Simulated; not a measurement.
## CdPd$_{2}$: single-point calculation

- system: CdPd$_{2}$ (P6/mmm, 3 atoms in the cell)
- method: DFT, PBE, plane waves, PAW, no spin polarisation

The structure was made by swapping elements on the sites of another compound; it need not be a known phase.

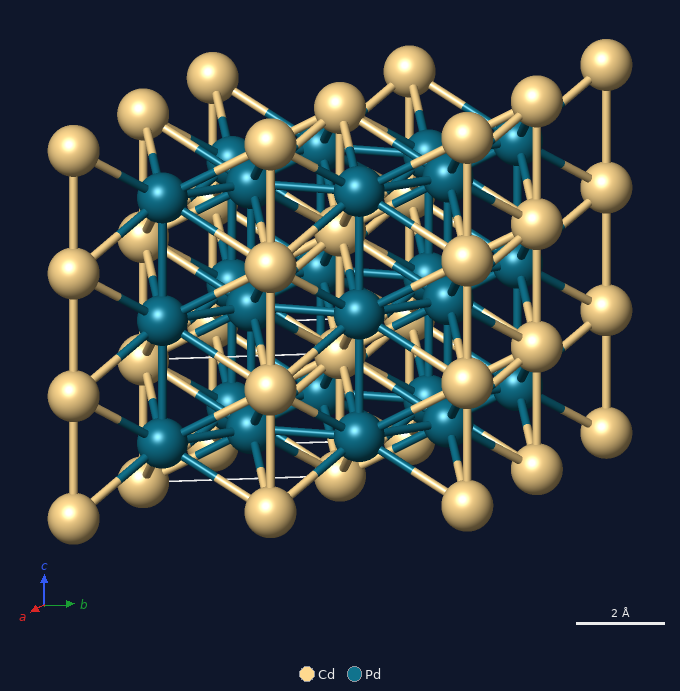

Fig. 1: The structure (ball-and-stick view of the cell of the calculation, repeated 2 × 2 × 3, seen slightly off an axis). Near neighbours in the crystal (not all of them lie inside the picture): Cd has 2 Cd at 2.86 Å and 12 Pd at 3.00 Å; Pd has 6 Cd at 3.00 Å and 5 Pd at 2.63 to 2.86 Å.

## The input
```yaml
crystal:
  lattice:
    - [4.5608654338, 0.0, 0.0]
    - [-2.2804327169, 3.9498253289, 0.0]
    - [0.0, 0.0, 2.8557864708]
  atoms:
    - { symbol: Cd, position: [0.0, 0.0, 0.0] }
    - { symbol: Pd, position: [0.3333333333, 0.6666666667, 0.5] }
    - { symbol: Pd, position: [0.6666666667, 0.3333333333, 0.5] }
basis:
  ecutwfc: 420
kpoints:
  mp_grid: { grid: [12, 12, 16] }
hamiltonian:
  xc: pbe
scf:
  occupations: { method: methfessel_paxton, width: 0.001 }
output:
  forces: true
  eigenvalues: true
  stress: true
```

Hardware: 1 thread of Arm Neoverse V1, 24 GiB of memory available, shared host.

Launched with:
```bash
dft run input.yaml --threads 1 --pin off --max-ram 2560MiB --backend cpu --events-out ev --progress --plain --runs-dir out
```

## Log
```
Engine: dft, aarch64-unknown-linux-gnu
Pseudopotentials: kind: paw
Pseudopotential: Cd, paw, valence charge 20, recommended cutoff 420 eV (normal), Cd.paw
Pseudopotential: Pd, paw, valence charge 18, recommended cutoff 420 eV (normal), Pd.paw
Functional definition: PBE
  parameter kappa = 0.804
  parameter beta = 0.06672455060314922
  exchange = pbe_x(kappa = kappa, mu = beta*pi^2/3)
  correlation = pbe_c(beta = beta)
Crystal: 3 atoms, lattice volume = 51.446 Å³
Basis set: ecut = 420 eV, 975 PW (Γ), exchange–correlation on 64×64×40 points (8 copies of the dense FFT grid, shifted against one another)
Bands: 34, of which v1, the nominal top of the filled ones, is band 28 counted from 1 (27 counted from 0)
Symmetry: 24 space group operations
Space group: P6/mmm (ITA 191), of the structure as read, at distance tolerance 3.7e-5 Å
k-points: 171 of 2304
Non-local potential: Cd, projectors of the file, l = 0: 3, l = 1: 2, l = 2: 2, l = 3: 1
Non-local potential: Pd, projectors of the file, l = 0: 2, l = 1: 2, l = 2: 2, l = 3: 1
PAW form: soft (Blöchl's): semilocal exchange-correlation on the pseudo side does not see the compensation charge
PAW one-centre angular grid: Cd, 590 points (default); XC on 64 Gauss nodes
PAW one-centre angular grid: Pd, 590 points (default); XC on 64 Gauss nodes
Initial density: superposition of atomic densities (neutral atoms: chi_scale 0, normalization atom), corrected by the library's trained network
Initial wavefunctions: pseudopotential atomic-orbital guess
Functional: x = pbe(κ = 0.804, μ = 0.2195149727645171), c = pbe(β = 0.06672455060314922)
SCF iter   1: F=—  HF=-22200.776511 eV  |F-HF|=—  |Δ(HF+E_count)|=         —  Δρ=4.62e-3  dr2=5.00e-3  ethr=1.77e-3  ⟨swp⟩=6.1  Hψ=21771  notcnv=0
preconditioner: auto → Resta (q_TF=auto, 2.767 Å⁻¹)  ε∞=8.8  [insulator: Δε(μ)=0.008 eV  Ē_g=10.512 eV  σ=0.001 eV  W_gap=0.62  n_scr=26 (ndim 8)  ℏωp=29.3 eV  f_vac=0.000  D(μ)=16.98/eV (n_scr^D=402)  ε∞_Penn≈8.8]
SCF iter   2: F=—  HF=-22200.777873 eV  |F-HF|=—  |Δ(HF+E_count)|=   1.36e-3  S|Δr|=    0.00e0  Δρ=2.23e-3  dr2=1.08e-3  ethr=8.93e-6  ⟨swp⟩=2.1  Hψ=10284  notcnv=0  defer=224
SCF iter   3: F=—  HF=-22200.778022 eV  |F-HF|=—  |Δ(HF+E_count)|=   1.49e-4  S|Δr|=    0.00e0  Δρ=4.82e-4  dr2=6.17e-5  ethr=1.92e-6  ⟨swp⟩=2.2  Hψ=8321  notcnv=0  defer=224
SCF iter   4: F=—  HF=-22200.778056 eV  |F-HF|=—  |Δ(HF+E_count)|=   3.34e-5  S|Δr|=    0.00e0  Δρ=3.26e-4  dr2=1.88e-5  ethr=1.10e-7  ⟨swp⟩=2.2  Hψ=9088  notcnv=0  defer=224
SCF iter   5: F=—  HF=-22200.778051 eV  |F-HF|=—  |Δ(HF+E_count)|=   4.21e-6  S|Δr|=    0.00e0  Δρ=1.54e-4  dr2=4.29e-6  ethr=3.36e-8  ⟨swp⟩=2.0  Hψ=6319  notcnv=0  defer=224
SCF iter   6: F=—  HF=-22200.778053 eV  |F-HF|=—  |Δ(HF+E_count)|=   1.94e-6  S|Δr|=    0.00e0  Δρ=3.36e-4  dr2=2.04e-5  ethr=7.65e-9  ⟨swp⟩=2.3  Hψ=9658  notcnv=0  defer=224  recentre
SCF iter   7: F=-22200.778051 eV  HF=-22200.778051 eV  |F-HF|=4.91e-8  |Δ(HF+E_count)|=   2.51e-6  S|Δr|=    0.00e0  Δρ=2.16e-5  dr2=8.64e-8  ethr=1.79e-10  ⟨swp⟩=6.0  Hψ=23965  notcnv=0
SCF 1 converged in 7 iterations: F = -22200.778051 eV  dr2 = 8.64e-8
  greatest PAW one-centre occupation: 1.000 electrons in one spin orbital (limit 2), on the Cd atom at site 0 (counted from 0), in its partial waves of l = 0
SCF converged after 7 iterations
Stability not checked: this state was not tested for a lower state beside it, because cold or Methfessel-Paxton smearing, or corrected tetrahedra, fill the levels in a way that the test cannot read (fill_not_monotonic; see scf.lower_state_search)
Free energy (F): -22200.778051 eV
Harris-Foulkes:  -22200.778051 eV  (|F-HF|=4.91e-8)
Internal energy: -22200.778047 eV  (E = F + TS)
E sigma→0 (E₀):  -22200.778050 eV
Entropy (-TS):   -0.000003 eV (-0.001 meV/atom)
Fermi energy:    17.209954 eV
--- Per-component energies (eV) ---
  E_band       = -691.466157
  E_kinetic    = 1534.084969
  E_local      = -6504.968893  (includes V_loc(G=0)·N_el)
  E_nonlocal   = 468.197598
  E_hartree    = 2828.059077
  E_xc         = -514.385246
  E_vxc        = -645.258847  (∫ρ·V_xc dr)
  E_paw        = -11584.175761  (= ΣΔE_a)
  E_vpaw       = -1199.636564  (= ΣTr[D̂ρ^β])
  E_aug_tail   = 0.000425  (compensation charges beyond the density's cutoff)
  E_ewald      = -8427.590216
  E_smearing   = -0.000003  (= −TS)
  E_closure    = -0.000000  (closes the sum)
  Σ components = -22200.778051   (vs F -22200.778051, Δ=0.00e0)
--- Forces (eV/Å), atoms counted from 1 ---
  atom   1  Cd     0.00000000     0.00000000     0.00000000
  atom   2  Pd     0.00000000    -0.00000000     0.00000000
  atom   3  Pd     0.00000000     0.00000000     0.00000000
  max |Σ_I F_I| component: 1.85e-17 eV/Å
--- Stress (GPa, compression-positive) ---
       -0.053994       0.000000       0.000000
        0.000000      -0.053994       0.000000
        0.000000       0.000000       0.127544
  P = ⅓ Tr σ = 0.0065 GPa (0.065 kbar)
--- Band table (eV; the first three rows and the last of 171) ---
  k-point 0: bands = ["-85.1580", "-66.6815", "-66.6318", "-46.2233", "-46.1899", "-46.1899", "-32.5707", "-32.5707", "-32.3362", "-32.3362", "-32.2597", "-32.2130", "7.9792", "8.8616", "8.8616", "9.2662", "9.2662", "9.5709", "13.4529", "13.9349", "13.9349", "14.3535", "14.5088", "14.5088", "15.4510", "15.4510", "16.5455", "16.5455", "21.7019", "22.5551", "22.5551", "22.6212", "22.6212", "24.6575"]
  k-point 1: bands = ["-85.1578", "-66.6811", "-66.6314", "-46.2256", "-46.1897", "-46.1897", "-32.5701", "-32.5701", "-32.3358", "-32.3358", "-32.2654", "-32.2183", "8.0383", "8.8616", "8.8616", "9.2252", "9.2252", "9.6415", "13.5097", "13.9814", "13.9814", "14.4484", "14.5094", "14.5094", "15.3941", "15.3941", "16.4982", "16.4982", "21.7361", "22.6703", "22.6703", "22.6965", "22.6965", "24.6761"]
  k-point 2: bands = ["-85.1574", "-66.6799", "-66.6302", "-46.2323", "-46.1892", "-46.1892", "-32.5685", "-32.5685", "-32.3345", "-32.3345", "-32.2816", "-32.2336", "8.2054", "8.8616", "8.8616", "9.1125", "9.1125", "9.8542", "13.6749", "14.1101", "14.1101", "14.5068", "14.5068", "14.7260", "15.2453", "15.2453", "16.3667", "16.3667", "21.8450", "22.9155", "22.9155", "22.9959", "22.9959", "24.7317"]
  k-point 170: bands = ["-85.1540", "-66.6458", "-66.6458", "-46.2845", "-46.1849", "-46.1849", "-32.5812", "-32.4408", "-32.4408", "-32.3804", "-32.3804", "-32.2988", "8.3927", "8.3927", "9.0335", "9.0335", "9.4048", "12.8406", "13.1636", "13.8555", "13.8555", "14.3103", "14.3103", "15.7838", "16.7438", "16.7438", "17.0660", "17.6938", "20.5210", "20.5210", "20.6743", "21.7154", "21.7154", "29.2769"]
```

## Key numbers

```tsv
quantity	value
outcome	converged
space group (tolerance 0.01 Å)	P6/mmm (191)
electrons treated	56
free energy	−22200.7781 eV
Fermi energy	17.210 eV
gap on the k-point mesh	none (metallic)
pressure	0.01 GPa
largest force (length of the vector)	under 0.001 eV/Å
wall time	15 s
peak memory	0.47 GiB
```

## Remarks

Settings chosen away from the usual ones: scf.occupations.method set to methfessel_paxton (from gaussian); scf.occupations.width set to 0.001 (from 0.1).
